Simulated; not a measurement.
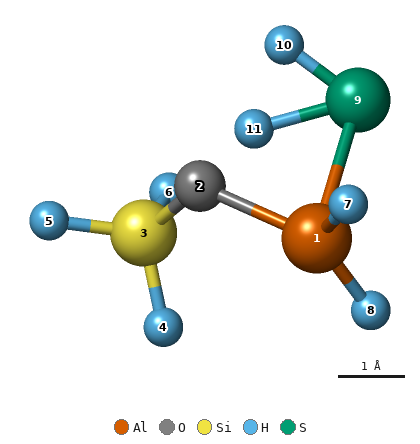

Fig. 1: The structure as given in the input (ball-and-stick view, seen at a tilt; atoms are numbered from 1 in the order of the input). Sticks mark near contacts.

## AlSiH7SO: geometry relaxation (part 1 of 2)

The run: geometry relaxation of AlSiH7SO. Method and program: RKS B3LYP-D4/def2-SVP.

The input holds or restrains some coordinates. It belongs to a series of runs on one base structure; here: pulled along the bonds that form and break, towards end B. Figures and captions count atoms from 1; the log counts them from 0 in places.

Input file
```yaml
crystal:
  periodic: [false, false, false]
  atoms:
    - { symbol: Al, position_ang: [0.0, 0.0, 0.0] }
    - { symbol: O, position_ang: [0.0, 0.0, 2.13] }
    - { symbol: Si, position_ang: [-1.3147, -0.4067, 3.0936] }
    - { symbol: H, position_ang: [-2.239, -1.2403, 2.3304] }
    - { symbol: H, position_ang: [-0.8506, -1.1432, 4.2657] }
    - { symbol: H, position_ang: [-1.9987, 0.8095, 3.5233] }
    - { symbol: H, position_ang: [1.351, 0.0, -0.78] }
    - { symbol: H, position_ang: [-1.351, 0.0, -0.78] }
    - { symbol: S, position_ang: [0.1147, 2.4267, 0.8072] }
    - { symbol: H, position_ang: [0.6673, 2.4659, 2.093] }
    - { symbol: H, position_ang: [0.0596, 1.2609, 1.9536] }
basis:
  gaussian: { orbitals: def2-SVP }
hamiltonian:
  xc: b3lyp
  dispersion: d4
relax:
  f_tol: 0.15
  max_steps: 25
  restrain:
    - { distance: [0, 8], at: 2.26, k: 30.0 }
    - { distance: [10, 1], at: 1.01, k: 30.0 }
    - { distance: [0, 1], at: 2.98, k: 30.0 }
    - { distance: [10, 8], at: 2.6, k: 30.0 }
output:
  orbitals: {}
```

Hardware: 2 threads of Arm Neoverse V1, 24 GiB of memory available, shared host.

Launched with:
```bash
dft run input.yaml --threads 2 --pin off --max-ram 3072MiB --backend cpu --events-out ev --progress --plain --runs-dir out
```

What the program printed
```
The last accepted step is kept in [file] (removed where the run ends without a failure and the disk answers)
Engine: dft, aarch64-unknown-linux-gnu
Functional definition: B3LYP
  parameter a0 = 0.2
  parameter ax = 0.72
  parameter ac = 0.81
  exchange = (1 - a0 - ax)*slater_x + ax*b88_x + a0*exact_x
  correlation = (1 - ac)*vwn_rpa_c + ac*lyp_c
1041 factors; integrals over basis functions are off by at most 3.9e-4 eV
mean field evaluation 1: about -27458.9505 eV, gradient 4.8e1 eV
mean field evaluation 2: about -27445.9093 eV, gradient 9.5e1 eV
mean field evaluation 4: about -27463.3069 eV, gradient 3.9e0 eV
mean field evaluation 8: about -27463.3550 eV, gradient 2.9e-2 eV
mean field -27463.35495969 eV, -1009.2596794382 hartree, gradient 5.8e-5 eV, S^2 0.000000; 0 other end points of the search recorded, 0 dependent functions left out
the calculation of the forces begins
reference -27463.35525362 eV, -1009.2596902399 hartree; 29, 29 occupied and 74, 74 virtual orbitals, 1041 factors
relax step   1: F+E_penalty+E_count = -27463.77217118 eV  Δ(F+E_penalty+E_count) = +0.000e0 eV  max|allowed force component| = 2.095e0 eV/Å  E_restraint = 27.17814388 eV  max|allowed force component, restraints' pulls added| = 3.056e1 eV/Å  Δτ_max = 0.0000 Å  (24 SCF iters, accepted)
  distance Al 0 - S 8 = 2.5600 Å
  distance H 10 - O 1 = 1.2746 Å
  distance Al 0 - O 1 = 2.1300 Å
  distance H 10 - S 8 = 1.6360 Å
these checks for a lower state are left out or cut short: starts, cluster_reference, orbital_swaps, neighbouring_geometries, increment
1041 factors; integrals over basis functions are off by at most 3.8e-4 eV
mean field evaluation 16: about -27463.4717 eV, gradient 8.4e-1 eV
mean field -27463.47477454 eV, -1009.2640825526 hartree, gradient 8.8e-6 eV, S^2 0.000000; 0 other end points of the search recorded, 0 dependent functions left out
[... from here on the field's lines of each further geometry are left out, up to the last ...]
relax step   2: F+E_penalty+E_count = -27463.87935410 eV  Δ(F+E_penalty+E_count) = -1.072e-1 eV  max|allowed force component| = 2.769e0 eV/Å  E_restraint = 12.64505998 eV  max|allowed force component, restraints' pulls added| = 1.957e1 eV/Å  Δτ_max = 0.1949 Å  (30 SCF iters, accepted)
relax step   3: F+E_penalty+E_count = -27463.98271715 eV  Δ(F+E_penalty+E_count) = -1.034e-1 eV  max|allowed force component| = 2.810e0 eV/Å  E_restraint = 3.92891087 eV  max|allowed force component, restraints' pulls added| = 8.379e0 eV/Å  Δτ_max = 0.1948 Å  (27 SCF iters, accepted)
relax step   4: F+E_penalty+E_count = -27464.24499574 eV  Δ(F+E_penalty+E_count) = -2.623e-1 eV  max|allowed force component| = 2.626e0 eV/Å  E_restraint = 0.49552316 eV  max|allowed force component, restraints' pulls added| = 3.052e0 eV/Å  Δτ_max = 0.1975 Å  (27 SCF iters, accepted)
relax step   5: F+E_penalty+E_count = -27464.74582906 eV  Δ(F+E_penalty+E_count) = -5.008e-1 eV  max|allowed force component| = 1.382e0 eV/Å  E_restraint = 0.00745581 eV  max|allowed force component, restraints' pulls added| = 1.007e0 eV/Å  Δτ_max = 0.1946 Å  (28 SCF iters, accepted)
relax step   6: F+E_penalty+E_count = -27464.91087042 eV  Δ(F+E_penalty+E_count) = -1.650e-1 eV  max|allowed force component| = 9.076e-1 eV/Å  E_restraint = 0.01385066 eV  max|allowed force component, restraints' pulls added| = 6.691e-1 eV/Å  Δτ_max = 0.1947 Å  (27 SCF iters, accepted)
relax step   7: F+E_penalty+E_count = -27465.01621276 eV  Δ(F+E_penalty+E_count) = -1.053e-1 eV  max|allowed force component| = 8.530e-1 eV/Å  E_restraint = 0.01197286 eV  max|allowed force component, restraints' pulls added| = 7.504e-1 eV/Å  Δτ_max = 0.1957 Å  (28 SCF iters, accepted)
relax step   8: F+E_penalty+E_count = -27465.11444925 eV  Δ(F+E_penalty+E_count) = -9.824e-2 eV  max|allowed force component| = 8.339e-1 eV/Å  E_restraint = 0.01198319 eV  max|allowed force component, restraints' pulls added| = 4.649e-1 eV/Å  Δτ_max = 0.2000 Å  (26 SCF iters, accepted)
relax step   9: F+E_penalty+E_count = -27465.18236108 eV  Δ(F+E_penalty+E_count) = -6.791e-2 eV  max|allowed force component| = 7.987e-1 eV/Å  E_restraint = 0.01242496 eV  max|allowed force component, restraints' pulls added| = 2.976e-1 eV/Å  Δτ_max = 0.2000 Å  (27 SCF iters, accepted)
relax step  10: F+E_penalty+E_count = -27465.22511134 eV  Δ(F+E_penalty+E_count) = -4.275e-2 eV  max|allowed force component| = 8.136e-1 eV/Å  E_restraint = 0.01142066 eV  max|allowed force component, restraints' pulls added| = 3.442e-1 eV/Å  Δτ_max = 0.1947 Å  (26 SCF iters, accepted)
relax step  11: F+E_penalty+E_count = -27465.25446004 eV  Δ(F+E_penalty+E_count) = -2.935e-2 eV  max|allowed force component| = 7.953e-1 eV/Å  E_restraint = 0.01206114 eV  max|allowed force component, restraints' pulls added| = 3.391e-1 eV/Å  Δτ_max = 0.1921 Å  (27 SCF iters, accepted)
the calculation of the forces begins
reference -27464.92763136 eV, -1009.3174740560 hartree; 29, 29 occupied and 74, 74 virtual orbitals, 1041 factors
relax step  12: F+E_penalty+E_count = -27465.27016381 eV  Δ(F+E_penalty+E_count) = -1.570e-2 eV  max|allowed force component| = 7.740e-1 eV/Å  E_restraint = 0.01190855 eV  max|allowed force component, restraints' pulls added| = 7.566e-2 eV/Å  Δτ_max = 0.1999 Å  (26 SCF iters, accepted)
  distance Al 0 - S 8 = 2.2511 Å
  distance H 10 - O 1 = 0.9877 Å
  distance Al 0 - O 1 = 2.9652 Å
  distance H 10 - S 8 = 2.5998 Å
1041 factors; integrals over basis functions are off by at most 6.0e-4 eV
mean field evaluation 96: about -27450.9549 eV, gradient 8.6e1 eV
```

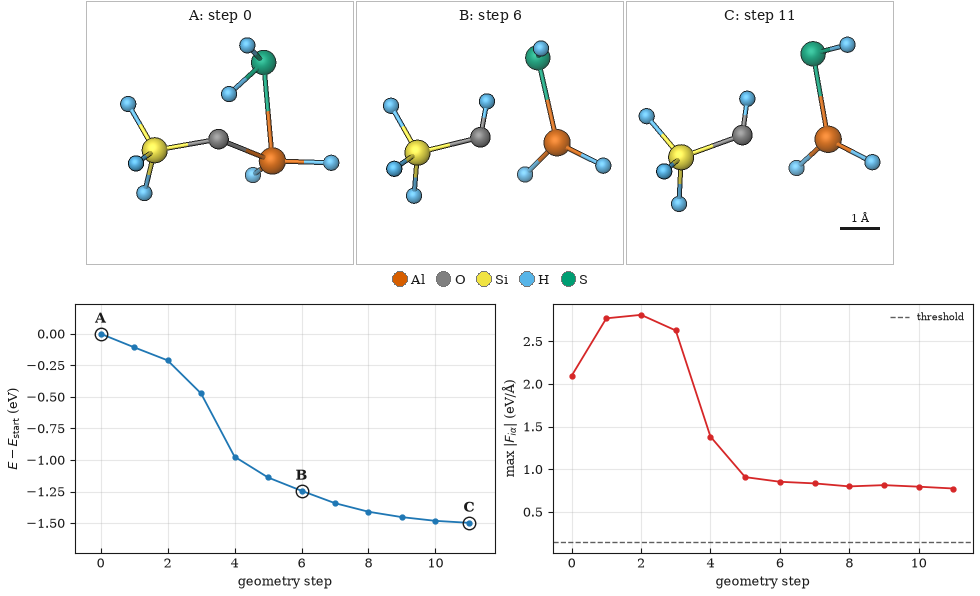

Fig. 2: Frames of the restrained relaxation (ball-and-stick view, seen at a tilt) above the curves, on which the letters mark them (the first geometry is step 0 here and step 1 in the log).

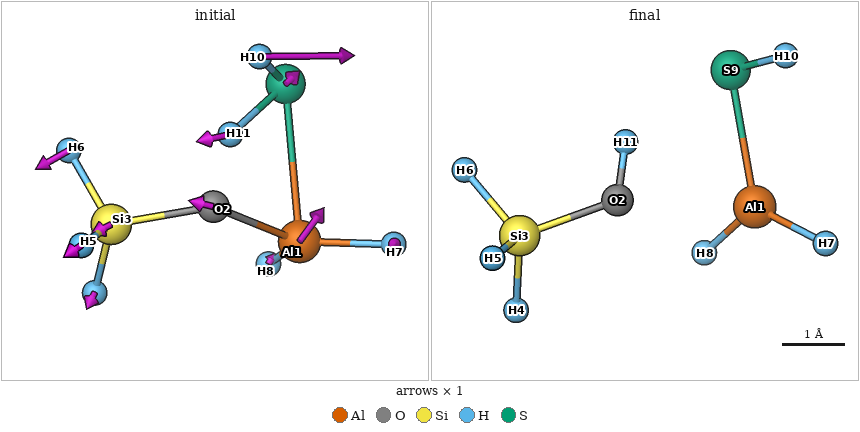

Fig. 3: Before (left) and after (right) the restrained relaxation, at one scale (ball-and-stick view, seen at a tilt). The pink arrows give the displacements, at true length. The atom that moves furthest after the best rigid fit is H10 (1.63 Å). By element the largest moves are H 1.63 Å, Al 0.78 Å, O 0.44 Å, Si 0.41 Å, S 0.40 Å. Among the contacts that change: S9–H11 1.636 → 2.600 Å, Al1–O2 2.130 → 2.965 Å, Al1–S9 2.560 → 2.251 Å, O2–H11 1.275 → 0.988 Å. New bonds form: O2–H11 (1.27 → 0.99 Å). Bonds break: Al1–O2 (2.13 → 2.97 Å). Among the angles that change: H7–Al1–S9 96.8° → 117.8°, Al1–S9–H10 109.5° → 95.4°, H8–Al1–S9 101.3° → 114.1°. After 11 geometry steps the energy has fallen by 1.498 eV. Largest force component: 2.1 eV/Å at the start, 0.77 eV/Å at the end. (Atoms are counted from 1 in the order of the input.)

```
mean field -27464.92731871 eV, -1009.3174625664 hartree, gradient 1.6e-5 eV, S^2 0.000000; 1 other end points of the search recorded, 0 dependent functions left out
the calculation of the forces begins
reference -27464.92763136 eV, -1009.3174740560 hartree; 29, 29 occupied and 74, 74 virtual orbitals, 1041 factors
Total energy: -27465.27047646 eV, -1009.3300733808 hartree
Atom 0 at     0.117363     0.664857    -0.377850 Å, force    -0.040479     0.175686     0.575783 eV/Å
Atom 1 at    -0.229982     0.036875     2.499227 Å, force     0.000356     0.773957    -0.425053 eV/Å
Atom 2 at    -1.498428    -0.641003     3.378289 Å, force     0.022983     0.054719    -0.031687 eV/Å
Atom 3 at    -2.260089    -1.563365     2.490867 Å, force     0.015273    -0.001296     0.016562 eV/Å
Atom 4 at    -0.963893    -1.407481     4.538792 Å, force    -0.006364     0.011096    -0.018873 eV/Å
Atom 5 at    -2.392902     0.451373     3.865265 Å, force    -0.008934    -0.040600     0.012782 eV/Å
Atom 6 at     1.494419    -0.054543    -0.656125 Å, force    -0.038661    -0.002580    -0.024795 eV/Å
Atom 7 at    -1.323634     0.194219    -0.821257 Å, force     0.052235    -0.005164    -0.007083 eV/Å
Atom 8 at     0.172013     2.720358     0.538378 Å, force     0.044286    -0.276820    -0.083634 eV/Å
Atom 9 at     1.518107     2.747897     0.707497 Å, force    -0.067936    -0.015159    -0.017260 eV/Å
Atom 10 at    -0.194374     1.023613     2.473717 Å, force     0.027242    -0.673839     0.003258 eV/Å
Dipole moment:     0.033519    -0.013536     0.115749 e Å
```

Trajectory as extended XYZ (Å, eV, eV/Å), 12 frames, from step=1 to step=12
```
11
Properties=species:S:1:pos:R:3:forces:R:3 step=1 energy=-27463.77217
Al    0.0000    0.0000    0.0000    0.5998   1.9789   1.7244
O     0.0000    0.0000    2.1300    0.0286   0.5459  -1.7843
Si   -1.3147   -0.4067    3.0936    0.1649  -0.1984   0.1429
H    -2.2390   -1.2403    2.3304   -0.3722  -0.3551  -0.3387
H    -0.8506   -1.1432    4.2657    0.1663  -0.2844   0.4531
H    -1.9987    0.8095    3.5233   -0.2369   0.5197   0.1364
H     1.3510    0.0000   -0.7800    0.3273  -0.7417   0.1570
H    -1.3510    0.0000   -0.7800   -0.3951  -0.4118   0.2562
S     0.1147    2.4267    0.8072   -0.0454   0.6667   0.5284
H     0.6673    2.4659    2.0930    0.3420   0.3751  -0.9618
H     0.0596    1.2609    1.9536   -0.5792  -2.0947  -0.3136
11
Properties=species:S:1:pos:R:3:forces:R:3 step=2 energy=-27463.87935
Al    0.0094    0.1037   -0.1165    0.3835   2.4642   1.8137
O     0.0197    0.0073    2.2674    0.9768   2.4453  -2.6714
Si   -1.3315   -0.4139    3.1123   -0.6893  -0.2974   0.9423
H    -2.2424   -1.2443    2.3259   -0.2618  -0.3025  -0.3775
H    -0.8506   -1.1476    4.2734    0.0028  -0.4113   0.5702
H    -2.0025    0.8151    3.5257   -0.3433   0.4452   0.1659
H     1.3636   -0.0075   -0.7856    0.8690  -0.8542  -0.1933
H    -1.3619   -0.0036   -0.7831   -0.7387  -0.5331   0.0053
S     0.1272    2.4817    0.6841    0.2794  -0.2697   1.5355
H     0.6605    2.4701    2.0548   -0.3519   0.0822  -2.0552
H     0.0472    1.1117    2.0783   -0.1265  -2.7688   0.2646
11
Properties=species:S:1:pos:R:3:forces:R:3 step=3 energy=-27463.98272
Al    0.0149    0.2336   -0.2356    0.2720   2.4178   1.5496
O     0.0403    0.0195    2.3918    1.3094  -0.0764  -2.1171
Si   -1.3474   -0.4189    3.1321   -1.0403  -0.4867   1.2266
H    -2.2442   -1.2477    2.3203   -0.1636  -0.2218  -0.3705
H    -0.8529   -1.1547    4.2832   -0.1816  -0.5084   0.6628
H    -2.0093    0.8208    3.5286   -0.4346   0.3997   0.1887
H     1.3818   -0.0218   -0.7918    1.0543  -0.9214  -0.3377
H    -1.3766   -0.0136   -0.7859   -0.8414  -0.5728  -0.1308
S     0.1399    2.5148    0.5665    0.4576  -0.4759   2.2756
H     0.6472    2.4676    2.0123   -0.6482   0.0770  -2.8096
H     0.0449    0.9733    2.2154    0.2164   0.3689  -0.1376
```

Time and hardware: the B3LYP-D4/def2-SVP relaxation behind this (11 atoms in its input) took 37 s of wall time on 2 threads of Arm Neoverse V1. The machine was shared, and the program was a development build.
